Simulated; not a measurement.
**Geometry relaxation of Ge2H5Cl2F (part 1 of 2)**

Ge2H5Cl2F, computed with RHF/def2-SVP.

The input holds or restrains some coordinates. It belongs to a series of runs on one base structure; here: pulled along the bonds that form and break, towards end B. Figures and captions count atoms from 1; the log counts them from 0 in places.

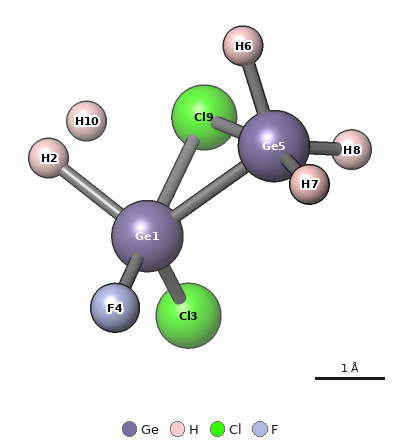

Fig. 1: The input geometry (ball-and-stick view, seen at a tilt; atoms are numbered from 1 in the order of the input). Sticks mark near contacts.

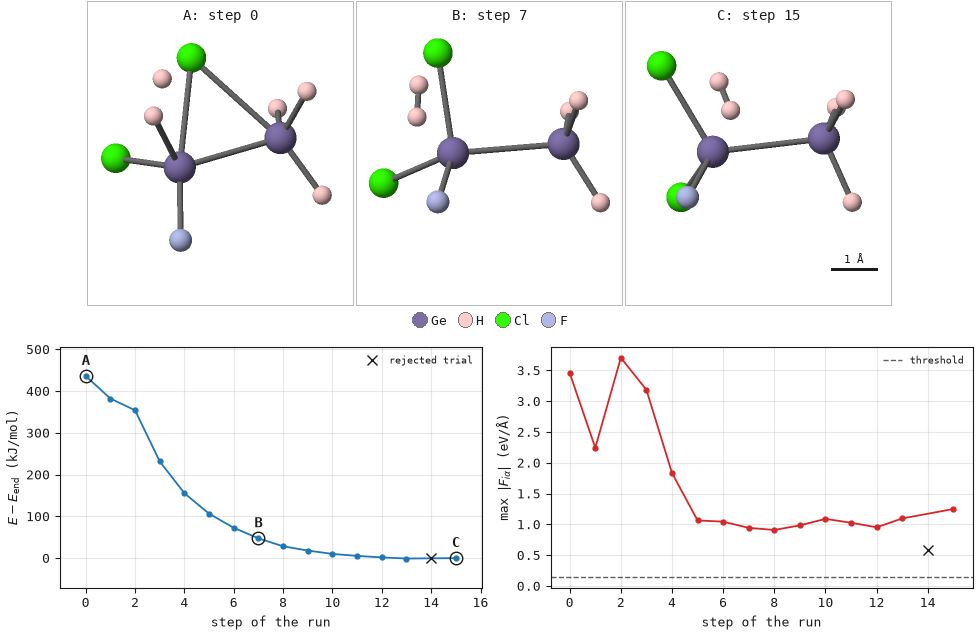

Fig. 2: Frames of the restrained relaxation (ball-and-stick view, seen at a tilt) above the curves, on which the letters mark them (the first geometry is step 0 here and step 1 in the log).

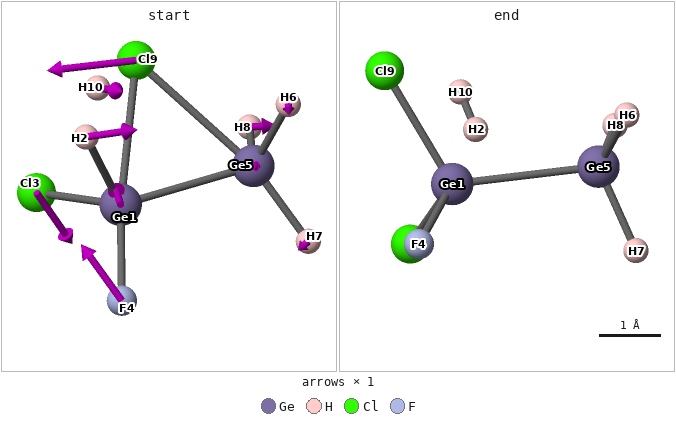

Fig. 3: Before (left) and after (right) the restrained relaxation, at one scale (ball-and-stick view, seen at a tilt). The pink arrows give the displacements, at true length. Cl9 moves most after the best rigid fit: 1.51 Å. By element the largest moves are Cl 1.51 Å, F 1.16 Å, H 0.99 Å, Ge 0.77 Å. Among the contacts that change: Ge5–Cl9 2.622 → 3.900 Å, Ge1–H2 1.900 → 2.761 Å, Ge1–Cl9 2.520 → 2.196 Å, H2–H10 0.981 → 0.709 Å. New bonds form: H2–H10 (0.98 → 0.71 Å). Among the angles that change: F4–Ge1–Cl9 173.4° → 106.7°, Ge5–Ge1–Cl9 64.4° → 114.1°, Cl3–Ge1–Cl9 75.8° → 106.4°. The energy falls by 436.2 kJ/mol in 15 geometry steps. The largest force component goes from 3.5 to 1.3 eV/Å. The line search rejected the trial step at point 14 (counted from 0) and went back. (Atoms are counted from 1 in the order of the input.)

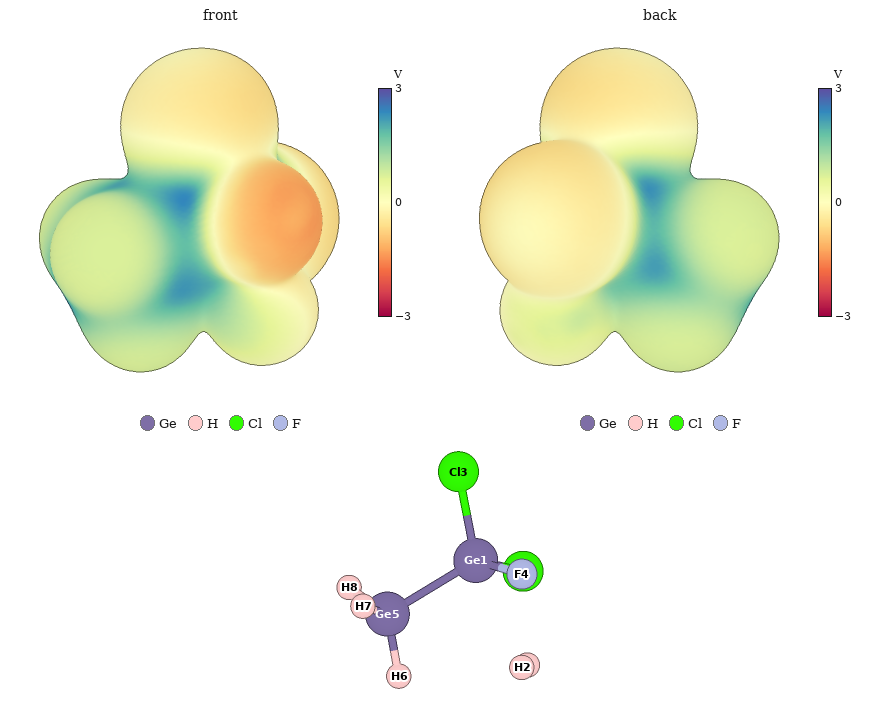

Fig. 4: The molecular electrostatic potential painted on the density surface at 0.002 e/bohr³, seen face on and from behind; red is negative and blue positive. The bare structure is drawn below in the same view. A positive charge is drawn to the negative regions and a negative charge to the positive ones.

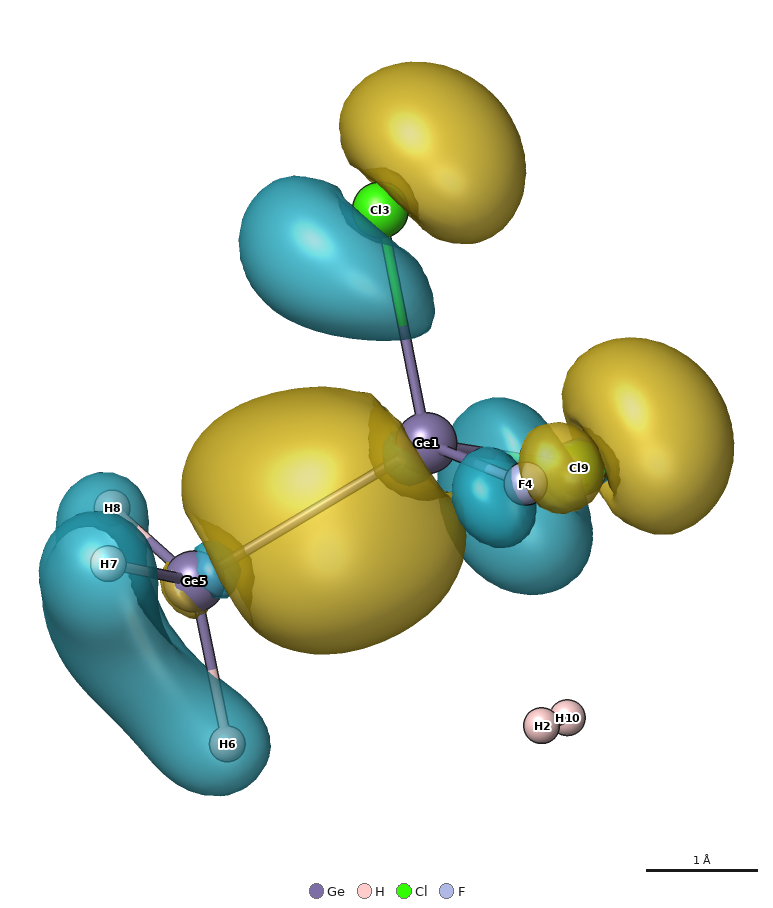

Fig. 5: The HOMO at ±0.1 Å⁻³ᐟ² (yellow and cyan are the two phases), seen face on. By Hirshfeld shares it lies mainly on Ge5 (25 %), Ge1 (25 %), Cl3 (20 %) and Cl9 (20 %). Its energy is −11.57 eV.

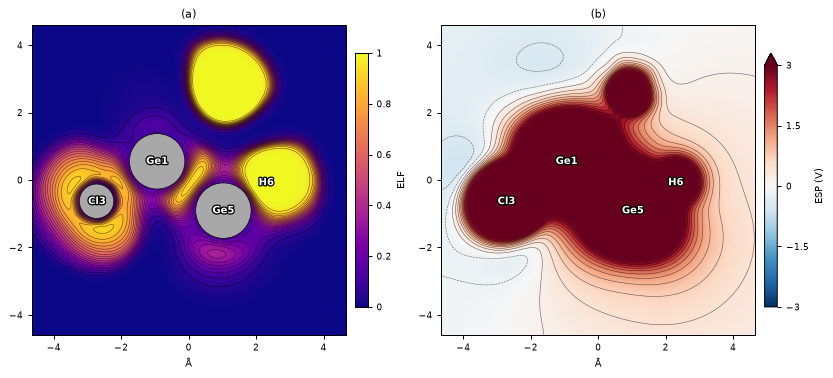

Fig. 6: (a) electron localisation function; (b) molecular electrostatic potential on the plane of atoms Cl3, Ge1 and Ge5. Grey discs, where drawn, cover atomic cores. Atoms in the plane: Ge, Cl and H. Ge–Cl (2.15 Å): the ELF peaks at about 0.85 in the valence shell of Cl, 0.9 Å from its nucleus, and is about 0.70 at the midpoint. Ge–H (1.53 Å): the ELF climbs to about 1 towards the hydrogen, as it does in any bond to H.

The input that produced these results follows, with the program's output.

## Input file
```yaml
crystal:
  periodic: [false, false, false]
  atoms:
    - { symbol: Ge, position_ang: [0.0, 0.0, 0.0] }
    - { symbol: H, position_ang: [0.0, 0.0, 1.9] }
    - { symbol: Cl, position_ang: [2.0935, 0.0, -0.7393] }
    - { symbol: F, position_ang: [-0.7913, 1.3709, -0.5594] }
    - { symbol: Ge, position_ang: [-1.1304, -1.9584, -0.7992] }
    - { symbol: H, position_ang: [-1.8281, -2.673, 0.3861] }
    - { symbol: H, position_ang: [-2.1918, -1.5497, -1.8522] }
    - { symbol: H, position_ang: [-0.1029, -2.92, -1.4487] }
    - { symbol: Cl, position_ang: [0.9377, -2.1999, 0.7946] }
    - { symbol: H, position_ang: [0.3844, -0.9018, 1.9424] }
basis:
  gaussian: { orbitals: def2-SVP }
hamiltonian:
  xc: hf
relax:
  f_tol: 0.15
  max_steps: 25
  restrain:
    - { distance: [0, 8], at: 2.22, k: 30.0 }
    - { distance: [9, 1], at: 0.66, k: 30.0 }
    - { distance: [0, 1], at: 2.75, k: 30.0 }
    - { distance: [9, 8], at: 2.57, k: 30.0 }
output:
  orbitals: {}
```

Launch command:
```bash
dft run input.yaml --threads 4 --pin off --max-ram 5120MiB --backend cpu --events-out ev --progress --plain --runs-dir out
```

## What the program printed
```
The last accepted step is kept in [file] (removed where the run ends without a failure and the disk answers)
Engine: dft, aarch64-unknown-linux-gnu
Functional definition: HF
  exchange = exact_x
  correlation = 0
1434 factors; integrals over basis functions are off by at most 5.6e-4 eV
mean field evaluation 1: about -140709.8263 eV, gradient 3.4e1 eV
mean field evaluation 2: about -140709.9021 eV, gradient 3.4e1 eV
mean field evaluation 4: about -140713.0107 eV, gradient 2.9e0 eV
mean field evaluation 8: about -140713.0572 eV, gradient 1.4e-1 eV
mean field -140713.05745989 eV, -5171.1094829151 hartree, gradient 2.0e-5 eV, S^2 0.000000; 0 other end points of the search recorded, 0 dependent functions left out
the calculation of the forces begins
reference -140713.05745989 eV, -5171.1094829151 hartree; 56, 56 occupied and 83, 83 virtual orbitals, 1434 factors
relax step   1: F+E_penalty+E_count = -140713.05745989 eV  Δ(F+E_penalty+E_count) = +0.000e0 eV  max|allowed force component| = 3.459e0 eV/Å  E_restraint = 22.19569543 eV  max|allowed force component, restraints' pulls added| = 2.561e1 eV/Å  Δτ_max = 0.0000 Å  (37 SCF iters, accepted)
  distance Ge 0 - Cl 8 = 2.5200 Å
  distance H 9 - H 1 = 0.9812 Å
  distance Ge 0 - H 1 = 1.9000 Å
  distance H 9 - Cl 8 = 1.8190 Å
these checks for a lower state are left out or cut short: starts, cluster_reference, orbital_swaps, neighbouring_geometries, increment
1434 factors; integrals over basis functions are off by at most 3.3e-4 eV
mean field evaluation 16: about -140713.6168 eV, gradient 5.5e-1 eV
mean field -140713.61743195 eV, -5171.1300615085 hartree, gradient 5.8e-5 eV, S^2 0.000000; 0 other end points of the search recorded, 0 dependent functions left out
[... from here on the field's lines of each further geometry are left out, up to the last ...]
relax step   2: F+E_penalty+E_count = -140713.61743195 eV  Δ(F+E_penalty+E_count) = -5.600e-1 eV  max|allowed force component| = 2.245e0 eV/Å  E_restraint = 8.21526191 eV  max|allowed force component, restraints' pulls added| = 1.473e1 eV/Å  Δτ_max = 0.1929 Å  (42 SCF iters, accepted)
relax step   3: F+E_penalty+E_count = -140713.90789772 eV  Δ(F+E_penalty+E_count) = -2.905e-1 eV  max|allowed force component| = 3.706e0 eV/Å  E_restraint = 1.55054222 eV  max|allowed force component, restraints' pulls added| = 6.211e0 eV/Å  Δτ_max = 0.1943 Å  (36 SCF iters, accepted)
relax step   4: F+E_penalty+E_count = -140715.17726172 eV  Δ(F+E_penalty+E_count) = -1.269e0 eV  max|allowed force component| = 3.185e0 eV/Å  E_restraint = 0.15474334 eV  max|allowed force component, restraints' pulls added| = 2.647e0 eV/Å  Δτ_max = 0.1949 Å  (35 SCF iters, accepted)
relax step   5: F+E_penalty+E_count = -140715.96746080 eV  Δ(F+E_penalty+E_count) = -7.902e-1 eV  max|allowed force component| = 1.835e0 eV/Å  E_restraint = 0.06887330 eV  max|allowed force component, restraints' pulls added| = 1.125e0 eV/Å  Δτ_max = 0.1949 Å  (35 SCF iters, accepted)
relax step   6: F+E_penalty+E_count = -140716.47442249 eV  Δ(F+E_penalty+E_count) = -5.070e-1 eV  max|allowed force component| = 1.065e0 eV/Å  E_restraint = 0.07569990 eV  max|allowed force component, restraints' pulls added| = 1.365e0 eV/Å  Δτ_max = 0.1949 Å  (34 SCF iters, accepted)
relax step   7: F+E_penalty+E_count = -140716.82594262 eV  Δ(F+E_penalty+E_count) = -3.515e-1 eV  max|allowed force component| = 1.045e0 eV/Å  E_restraint = 0.06618553 eV  max|allowed force component, restraints' pulls added| = 1.131e0 eV/Å  Δτ_max = 0.1948 Å  (34 SCF iters, accepted)
relax step   8: F+E_penalty+E_count = -140717.08708858 eV  Δ(F+E_penalty+E_count) = -2.611e-1 eV  max|allowed force component| = 9.444e-1 eV/Å  E_restraint = 0.06055096 eV  max|allowed force component, restraints' pulls added| = 7.623e-1 eV/Å  Δτ_max = 0.1987 Å  (34 SCF iters, accepted)
relax step   9: F+E_penalty+E_count = -140717.28462557 eV  Δ(F+E_penalty+E_count) = -1.975e-1 eV  max|allowed force component| = 9.099e-1 eV/Å  E_restraint = 0.05560251 eV  max|allowed force component, restraints' pulls added| = 5.733e-1 eV/Å  Δτ_max = 0.1918 Å  (33 SCF iters, accepted)
relax step  10: F+E_penalty+E_count = -140717.39034561 eV  Δ(F+E_penalty+E_count) = -1.057e-1 eV  max|allowed force component| = 9.848e-1 eV/Å  E_restraint = 0.05538717 eV  max|allowed force component, restraints' pulls added| = 3.564e-1 eV/Å  Δτ_max = 0.1999 Å  (33 SCF iters, accepted)
relax step  11: F+E_penalty+E_count = -140717.47321894 eV  Δ(F+E_penalty+E_count) = -8.287e-2 eV  max|allowed force component| = 1.090e0 eV/Å  E_restraint = 0.08778316 eV  max|allowed force component, restraints' pulls added| = 9.027e-1 eV/Å  Δτ_max = 0.1940 Å  (34 SCF iters, accepted)
relax step  12: F+E_penalty+E_count = -140717.52246654 eV  Δ(F+E_penalty+E_count) = -4.925e-2 eV  max|allowed force component| = 1.028e0 eV/Å  E_restraint = 0.06093263 eV  max|allowed force component, restraints' pulls added| = 2.931e-1 eV/Å  Δτ_max = 0.1997 Å  (34 SCF iters, accepted)
relax step  13: F+E_penalty+E_count = -140717.56023174 eV  Δ(F+E_penalty+E_count) = -3.777e-2 eV  max|allowed force component| = 9.530e-1 eV/Å  E_restraint = 0.05878874 eV  max|allowed force component, restraints' pulls added| = 2.393e-1 eV/Å  Δτ_max = 0.1996 Å  (34 SCF iters, accepted)
relax step  14: F+E_penalty+E_count = -140717.58769825 eV  Δ(F+E_penalty+E_count) = -2.747e-2 eV  max|allowed force component| = 1.096e0 eV/Å  E_restraint = 0.07726891 eV  max|allowed force component, restraints' pulls added| = 8.117e-1 eV/Å  Δτ_max = 0.1932 Å  (35 SCF iters, accepted)
relax step  15: F+E_penalty+E_count = -140717.58314911 eV  Δ(F+E_penalty+E_count) = +4.549e-3 eV  max|allowed force component| = 5.863e-1 eV/Å  E_restraint = 0.10842981 eV  max|allowed force component, restraints' pulls added| = 2.467e0 eV/Å  Δτ_max = 0.1921 Å  (35 SCF iters, rejected (line search))
the calculation of the forces begins
reference -140717.57841682 eV, -5171.2756250178 hartree; 56, 56 occupied and 83, 83 virtual orbitals, 1434 factors
```

The run behind this (10 atoms in its input) took 38 s of wall time on 4 threads of Arm Neoverse V1, with a peak memory of 0.42 GiB. The host was shared with other jobs. The program was a development build.
